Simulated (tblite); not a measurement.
Geometry relaxation of C₄H₈BF₂ (part 1 of 4)

- system: C₄H₈BF₂, multiplicity 2
- method: GFN2-xTB geometry optimisation, gas phase (tblite 0.8.0)

It belongs to a series of runs on one base structure; here: H added to sp2 C.

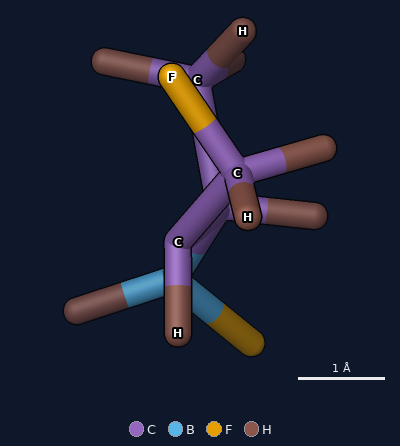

The starting structure (stick view, seen at an oblique angle). Bond lengths as drawn: B–C 1.56 Å, B–F 1.45 Å, B–H 1.19 Å, C–C 1.48 to 1.52 Å, C–F 1.38 Å and C–H 1.09 to 1.14 Å.

### Input file
```
{"job": {"kind": "relax", "xc": "GFN2-xTB", "basis": "xTB"}, "charge": 0, "multiplicity": 2}
C     -0.591300    -1.100500     0.699700
C     -0.465700     0.298300     0.131300
B     -1.842300     0.848600    -0.359200
F     -2.438300     2.001800     0.289800
C      0.604600     0.338400    -0.895600
C      1.899200    -0.078600    -0.266800
F      1.998500    -1.450200    -0.411800
H     -0.974300    -1.819300    -0.044300
H      0.347900    -1.377700     1.181700
H     -1.419900    -1.043300     1.481800
H     -0.161800     0.952100     0.983900
H     -2.274700     0.613700    -1.441600
H      0.666600     1.261200    -1.475000
H      2.810500     0.369700    -0.724400
H      1.836700     0.193700     0.828300
```

The first line tells a small driver script what to run in tblite; the rest is the geometry in Å.

Run as:
```bash
OMP_NUM_THREADS=1 python <driver script> task.json out
```

### The program's output
```
step      E/eV     max force
  0    -633.15554    3.325
  1    -633.55229    1.732
  2    -633.68162    2.562
  3    -633.76247    0.652
  4    -633.82396    0.536
  5    -633.86297    0.570
  6    -633.88836    0.499
  7    -633.91754    0.344
  8    -633.94116    0.382
  9    -633.96507    0.415
 10    -633.98798    0.453
 11    -634.00950    0.401
 12    -634.02539    0.267
 13    -634.03477    0.244
 14    -634.04035    0.225
 15    -634.04447    0.201
 16    -634.04812    0.181
 17    -634.05166    0.154
 18    -634.05511    0.126
 19    -634.05844    0.120
 20    -634.06158    0.145
 21    -634.06455    0.127
 22    -634.06739    0.126
 23    -634.07002    0.110
 24    -634.07223    0.103
 25    -634.07388    0.097
 26    -634.07506    0.135
 27    -634.07593    0.086
 28    -634.07663    0.060
 29    -634.07712    0.042
 30    -634.07736    0.038
 31    -634.07767    0.039
 32    -634.07792    0.038
 33    -634.07820    0.042
 34    -634.07855    0.055
 35    -634.07918    0.079
 36    -634.08038    0.129
 37    -634.08244    0.160
 38    -634.08488    0.142
 39    -634.08721    0.159
 40    -634.08935    0.153
 41    -634.09092    0.120
 42    -634.09268    0.172
 43    -634.09476    0.126
 44    -634.09727    0.107
 45    -634.09837    0.115
 46    -634.09981    0.095
 47    -634.10044    0.109
 48    -634.10121    0.063
 49    -634.10190    0.060
 50    -634.10325    0.072
 51    -634.10393    0.073
 52    -634.10510    0.086
 53    -634.10626    0.108
 54    -634.10792    0.116
 55    -634.10947    0.111
 56    -634.11081    0.085
 57    -634.11183    0.121
 58    -634.11281    0.126
 59    -634.11471    0.098
 60    -634.11779    0.086
 61    -634.12075    0.095
 62    -634.12236    0.110
 63    -634.12359    0.113
 64    -634.12593    0.114
 65    -634.12772    0.113
 66    -634.12933    0.125
 67    -634.13057    0.114
 68    -634.13173    0.094
 69    -634.13300    0.064
 70    -634.13346    0.055
 71    -634.13391    0.060
 72    -634.13435    0.060
 73    -634.13508    0.071
 74    -634.13592    0.078
 75    -634.13681    0.079
 76    -634.13786    0.084
 77    -634.13949    0.121
 78    -634.14194    0.144
 79    -634.14449    0.121
 80    -634.14617    0.083
 81    -634.14687    0.097
 82    -634.14720    0.079
 83    -634.14781    0.065
 84    -634.14887    0.071
 85    -634.14955    0.053
 86    -634.15006    0.072
 87    -634.15022    0.044
 88    -634.15041    0.046
 89    -634.15078    0.056
 90    -634.15111    0.049
 91    -634.15135    0.049
 92    -634.15159    0.050
 93    -634.15193    0.048
 94    -634.15230    0.036
 95    -634.15255    0.033
 96    -634.15263    0.050
 97    -634.15274    0.029
 98    -634.15283    0.027
 99    -634.15309    0.025
100    -634.15334    0.031
101    -634.15351    0.031
102    -634.15367    0.038
103    -634.15387    0.043
104    -634.15414    0.053
105    -634.15452    0.041
106    -634.15510    0.071
107    -634.15591    0.079
108    -634.15711    0.081
109    -634.15826    0.112
110    -634.15937    0.122
111    -634.16052    0.120
112    -634.16219    0.151
113    -634.16389    0.099
114    -634.16506    0.149
115    -634.16688    0.095
116    -634.16834    0.084
117    -634.16997    0.150
118    -634.17160    0.114
119    -634.17345    0.136
120    -634.17465    0.097
121    -634.17565    0.110
122    -634.17689    0.102
123    -634.17831    0.142
124    -634.18113    0.223
125    -634.18402    0.228
126    -634.17996    0.554
127    -634.18937    0.196
128    -634.19197    0.249
129    -634.19975    0.149
130    -634.20104    0.780
131    -634.21076    0.364
132    -634.21768    0.270
133    -634.22916    0.473
134    -634.23695    0.458
135    -634.24944    0.380
136    -634.25179    0.751
137    -634.25049    0.850
138    -634.27549    0.654
139    -634.28626    0.470
140    -634.29771    0.410
141    -634.31213    0.327
142    -634.33547    0.604
143    -634.36254    0.732
144    -634.41245    0.638
145    -634.43439    1.371
146    -634.53553    0.794
147    -634.59548    0.747
148    -634.64432    0.684
149    -634.71415    0.850
150    -634.75951    0.733
151    -634.80317    0.498
152    -634.82914    0.308
153    -634.85007    0.261
154    -634.86437    0.235
155    -634.86990    0.245
156    -634.87433    0.177
157    -634.87642    0.135
158    -634.87811    0.135
159    -634.87931    0.082
160    -634.88006    0.055
161    -634.88073    0.049
162    -634.88147    0.051
163    -634.88204    0.048
164    -634.88248    0.039
165    -634.88281    0.041
166    -634.88304    0.041
167    -634.88319    0.032
168    -634.88331    0.031
169    -634.88345    0.032
170    -634.88362    0.027
171    -634.88379    0.037
172    -634.88396    0.042
173    -634.88410    0.038
174    -634.88425    0.027
175    -634.88437    0.031
176    -634.88446    0.027
177    -634.88452    0.017
178    -634.88457    0.016
179    -634.88461    0.016
180    -634.88465    0.020
181    -634.88469    0.020
182    -634.88477    0.023
183    -634.88490    0.029
184    -634.88509    0.034
185    -634.88534    0.033
186    -634.88560    0.037
187    -634.88583    0.032
188    -634.88604    0.033
189    -634.88617    0.023
190    -634.88623    0.013
191    -634.88625    0.007
```

### Trajectory as extended XYZ (Å, eV, eV/Å), 53 of the 192 frames kept, from step=0 to step=191
```
15
Properties=species:S:1:pos:R:3:forces:R:3 step=0 energy=-633.15554
C    -0.5913   -1.1005    0.6997   -1.7400  -0.4100   1.3470
C    -0.4657    0.2983    0.1313   -0.7210   0.5700   0.1210
B    -1.8423    0.8486   -0.3592   -1.4130   2.8890  -0.0660
F    -2.4383    2.0018    0.2898    1.3090  -2.7770  -1.2770
C     0.6046    0.3384   -0.8956    0.7260   1.5670   0.7700
C     1.8992   -0.0786   -0.2668    0.1550   0.1660  -0.3290
F     1.9985   -1.4502   -0.4118    0.5780   0.0370   0.3720
H    -0.9743   -1.8193   -0.0443    0.7000   0.2830   0.2910
H     0.3479   -1.3777    1.1817   -0.4990  -0.4420  -0.2020
H    -1.4199   -1.0433    1.4818    1.1080  -0.3120  -0.6010
H    -0.1618    0.9521    0.9839    0.1110  -0.1580  -0.2320
H    -2.2747    0.6137   -1.4416   -0.1860  -0.0030   0.6050
H     0.6666    1.2612   -1.4750   -0.1510  -0.5090  -0.2280
H     2.8105    0.3697   -0.7244   -0.5170  -0.3280   0.1680
H     1.8367    0.1937    0.8283    0.5400  -0.5750  -0.7400
15
Properties=species:S:1:pos:R:3:forces:R:3 step=4 energy=-633.82396
C    -0.6387   -1.0929    0.7267   -0.1270   0.1320   0.0430
C    -0.5067    0.3248    0.1394    0.2240   0.0890   0.1030
B    -1.8502    0.9302   -0.4082    0.0210   0.3190   0.1490
F    -2.4116    1.9182    0.2625   -0.0340  -0.1970  -0.1300
C     0.6227    0.4186   -0.8248    0.0940   0.1720   0.1160
C     1.9036   -0.0744   -0.2792    0.0780   0.0260   0.0040
F     2.0388   -1.4500   -0.3900    0.1490  -0.0440  -0.0190
H    -0.9349   -1.8084   -0.0309    0.0380  -0.0160  -0.1060
H     0.3023   -1.4080    1.1690   -0.1430  -0.1060   0.0060
H    -1.4003   -1.0664    1.4949   -0.1150  -0.1410   0.1880
H    -0.1608    0.9481    0.9812   -0.2080   0.1160   0.2470
H    -2.3057    0.6136   -1.4198   -0.3990  -0.0780  -0.3500
H     0.6571    1.2462   -1.5086   -0.0790  -0.0890  -0.2270
H     2.7953    0.3568   -0.7291    0.0720   0.0350  -0.2390
H     1.8847    0.1515    0.7947    0.4290  -0.2190   0.2160
15
Properties=species:S:1:pos:R:3:forces:R:3 step=7 energy=-633.91754
C    -0.6647   -1.0771    0.7334    0.0310  -0.1090   0.0350
C    -0.5021    0.3503    0.1562   -0.0250   0.0580   0.0230
B    -1.8364    0.9563   -0.4464   -0.2870  -0.1690   0.0880
F    -2.4279    1.8977    0.2561   -0.0930   0.0440  -0.1360
C     0.6452    0.4712   -0.7775    0.1540  -0.2130   0.0080
C     1.9229   -0.0684   -0.2779    0.2710   0.0460   0.1330
F     2.0737   -1.4542   -0.3882   -0.1040   0.0680  -0.2300
H    -0.9174   -1.8000   -0.0378   -0.2260   0.1590  -0.0710
H     0.2638   -1.4328    1.1665    0.1100   0.0970   0.1030
H    -1.4148   -1.0931    1.5269   -0.0150   0.0470  -0.2570
H    -0.1911    0.9646    1.0189   -0.2360   0.0880   0.1920
H    -2.3655    0.6097   -1.4417    0.0960   0.0950   0.1230
H     0.6423    1.2230   -1.5525    0.0050  -0.2590   0.0450
H     2.7999    0.3565   -0.7660    0.0600   0.0320  -0.1270
H     1.9676    0.1041    0.8078    0.2580   0.0160   0.0700
15
Properties=species:S:1:pos:R:3:forces:R:3 step=11 energy=-634.00950
C    -0.6710   -1.0722    0.7355   -0.0030   0.1170  -0.0620
C    -0.5000    0.3759    0.1851   -0.1160  -0.0980   0.0660
B    -1.8687    0.9374   -0.4443    0.2110   0.0370   0.0860
F    -2.4718    1.8969    0.2227   -0.0460  -0.0170   0.0190
C     0.6837    0.4731   -0.7200   -0.1680   0.2150   0.2940
C     1.9878   -0.0563   -0.2567   -0.2090  -0.0270  -0.1280
F     2.0834   -1.4420   -0.4425    0.0700  -0.0070  -0.0600
H    -0.9543   -1.7552   -0.0624    0.0620   0.0770  -0.0110
H     0.2533   -1.4301    1.1850   -0.0580   0.0420  -0.0870
H    -1.4411   -1.1026    1.5012   -0.0780   0.0830  -0.0110
H    -0.2759    0.9930    1.0841   -0.0140  -0.1050  -0.1860
H    -2.3976    0.6206   -1.4445    0.1380  -0.1230   0.0450
H     0.6365    1.1329   -1.5759    0.0880  -0.2620   0.1150
H     2.8242    0.3656   -0.8236   -0.0040  -0.0020   0.1470
H     2.1070    0.0710    0.8343    0.1260   0.0700  -0.2270
15
Properties=species:S:1:pos:R:3:forces:R:3 step=15 energy=-634.04447
C    -0.6852   -1.0605    0.7347   -0.0590  -0.0220  -0.0040
C    -0.5135    0.3844    0.2072    0.0420   0.0860   0.0270
B    -1.8638    0.9409   -0.4424   -0.0260   0.0060  -0.0210
F    -2.4970    1.8893    0.2112   -0.0080   0.0260   0.0570
C     0.6912    0.5081   -0.6539    0.0590  -0.0630  -0.0660
C     1.9980   -0.0535   -0.2594    0.0690  -0.0220   0.0400
F     2.0979   -1.4384   -0.4781   -0.0650   0.0000  -0.0440
H    -0.9588   -1.7245   -0.0791    0.0170  -0.0260  -0.0470
H     0.2364   -1.4247    1.1799   -0.0140   0.0210  -0.0180
H    -1.4654   -1.0969    1.4900   -0.0500   0.0260   0.0040
H    -0.3180    0.9968    1.1022    0.0380   0.0260   0.1320
H    -2.3894    0.6034   -1.4372    0.1630  -0.1180  -0.0010
H     0.6402    1.0522   -1.5781   -0.0610  -0.0040  -0.0740
H     2.8274    0.3711   -0.8336   -0.0700   0.0580  -0.0280
H     2.1956    0.0603    0.8145   -0.0360   0.0060   0.0420
15
Properties=species:S:1:pos:R:3:forces:R:3 step=18 energy=-634.05511
C    -0.6989   -1.0576    0.7324    0.0560   0.0990  -0.0500
C    -0.5089    0.3979    0.2201   -0.0460   0.0280   0.0480
B    -1.8615    0.9470   -0.4360    0.1060  -0.0670  -0.0060
F    -2.5062    1.8893    0.2158   -0.0320  -0.0310  -0.0460
C     0.6978    0.5122   -0.6421   -0.0950  -0.0300   0.0210
C     2.0042   -0.0558   -0.2569   -0.0120   0.0420  -0.0160
F     2.0922   -1.4381   -0.4989   -0.0110   0.0570   0.0210
H    -0.9567   -1.7176   -0.0935   -0.0310   0.0630   0.0550
H     0.2274   -1.4172    1.1731   -0.0690  -0.0230   0.0430
H    -1.4843   -1.0882    1.4862    0.0320  -0.0340  -0.0910
H    -0.3237    1.0001    1.1275    0.0810  -0.0390   0.0230
H    -2.3540    0.5728   -1.4370    0.0850   0.0050   0.0730
H     0.6328    1.0192   -1.5868   -0.0480  -0.0060  -0.0630
H     2.8173    0.3836   -0.8382    0.0480   0.0140  -0.0720
H     2.2180    0.0603    0.8124   -0.0650  -0.0800   0.0610
15
Properties=species:S:1:pos:R:3:forces:R:3 step=22 energy=-634.06739
C    -0.7040   -1.0418    0.7251   -0.0060  -0.0830   0.0730
C    -0.5028    0.4157    0.2415    0.1030  -0.0150   0.0100
B    -1.8409    0.9473   -0.4231   -0.0410   0.0330   0.0390
F    -2.5187    1.8796    0.2090   -0.0470  -0.0210  -0.0670
C     0.6883    0.5125   -0.6400    0.0800   0.0900  -0.0370
C     2.0005   -0.0464   -0.2584   -0.0160   0.0200  -0.0130
F     2.0822   -1.4266   -0.5138    0.0340   0.0100  -0.0100
H    -0.9595   -1.6986   -0.1008   -0.0130   0.0590  -0.0760
H     0.2084   -1.4139    1.1766    0.0450  -0.0510   0.0710
H    -1.4987   -1.0837    1.4639   -0.0550  -0.0020   0.0270
H    -0.3002    0.9945    1.1578    0.0740   0.0160   0.0100
H    -2.2905    0.5377   -1.4236   -0.0410   0.0310  -0.0450
H     0.6113    0.9866   -1.6039   -0.0590  -0.0530   0.0240
H     2.8099    0.3978   -0.8489   -0.0190  -0.0330   0.0680
H     2.2103    0.0471    0.8169   -0.0400   0.0000  -0.0740
15
Properties=species:S:1:pos:R:3:forces:R:3 step=26 energy=-634.07506
C    -0.7067   -1.0398    0.7306    0.0030   0.0400  -0.0090
C    -0.4875    0.4271    0.2631   -0.0490   0.0030   0.0090
B    -1.8304    0.9467   -0.4125   -0.0040  -0.0240  -0.0260
F    -2.5432    1.8699    0.1898   -0.0120   0.0140   0.0230
C     0.6937    0.5314   -0.6318   -0.0370  -0.0800   0.1020
C     2.0010   -0.0380   -0.2626    0.0170  -0.0370  -0.0240
F     2.0835   -1.4164   -0.5320   -0.0170  -0.0350  -0.0520
H    -0.9634   -1.6673   -0.1192    0.0600   0.0060   0.0160
H     0.1970   -1.4252    1.1942   -0.0490  -0.0450  -0.0070
H    -1.5201   -1.0824    1.4513    0.0220   0.0090   0.0070
H    -0.2740    0.9946    1.1834    0.0330   0.0100  -0.0110
H    -2.2576    0.5228   -1.4201   -0.0040   0.0280  -0.0090
H     0.5836    0.9443   -1.6161   -0.0300   0.0120  -0.0890
H     2.8093    0.4045   -0.8491    0.0750   0.0430   0.0140
H     2.2103    0.0357    0.8093   -0.0070   0.0570   0.0540
15
Properties=species:S:1:pos:R:3:forces:R:3 step=29 energy=-634.07712
C    -0.7062   -1.0384    0.7321   -0.0080   0.0090   0.0050
C    -0.4874    0.4278    0.2666    0.0160   0.0020  -0.0070
B    -1.8307    0.9457   -0.4110    0.0030   0.0250   0.0150
F    -2.5466    1.8694    0.1888    0.0100  -0.0190   0.0080
C     0.6913    0.5273   -0.6329   -0.0090  -0.0220  -0.0250
C     2.0015   -0.0403   -0.2645   -0.0210   0.0360   0.0060
F     2.0811   -1.4179   -0.5386    0.0180   0.0220  -0.0140
H    -0.9573   -1.6629   -0.1209    0.0240  -0.0080   0.0110
H     0.1928   -1.4323    1.1976   -0.0210  -0.0070  -0.0010
H    -1.5209   -1.0807    1.4509    0.0030  -0.0050   0.0010
H    -0.2619    0.9953    1.1840   -0.0130   0.0110  -0.0070
H    -2.2520    0.5245   -1.4217   -0.0080   0.0190  -0.0100
H     0.5757    0.9402   -1.6198   -0.0040  -0.0340  -0.0030
H     2.8149    0.4086   -0.8434    0.0020  -0.0110   0.0280
H     2.2014    0.0416    0.8108    0.0100  -0.0170  -0.0080
15
Properties=species:S:1:pos:R:3:forces:R:3 step=33 energy=-634.07820
C    -0.7090   -1.0347    0.7338    0.0040  -0.0150  -0.0030
C    -0.4850    0.4326    0.2723   -0.0140  -0.0070  -0.0090
B    -1.8285    0.9480   -0.4085    0.0050  -0.0060  -0.0150
F    -2.5535    1.8650    0.1888    0.0020   0.0080   0.0360
C     0.6902    0.5253   -0.6318    0.0070   0.0080   0.0070
C     2.0026   -0.0355   -0.2642    0.0170  -0.0240   0.0010
F     2.0849   -1.4112   -0.5520    0.0150   0.0010   0.0040
H    -0.9507   -1.6554   -0.1240   -0.0180  -0.0160  -0.0020
H     0.1831   -1.4383    1.2025    0.0260   0.0270   0.0180
H    -1.5272   -1.0802    1.4479   -0.0160   0.0030  -0.0090
H    -0.2593    0.9995    1.1899   -0.0020   0.0010  -0.0160
H    -2.2450    0.5273   -1.4226    0.0080   0.0220   0.0060
H     0.5660    0.9153   -1.6263   -0.0010  -0.0250  -0.0270
H     2.8194    0.4128   -0.8377   -0.0070   0.0380  -0.0070
H     2.2076    0.0375    0.8099   -0.0280  -0.0150   0.0140
```

The GFN2-xTB geometry optimisation behind this (15 atoms in its input) took 0.98 s on one thread of Arm Neoverse V1, with a peak memory of 0.18 GiB. The host was shared with other jobs.
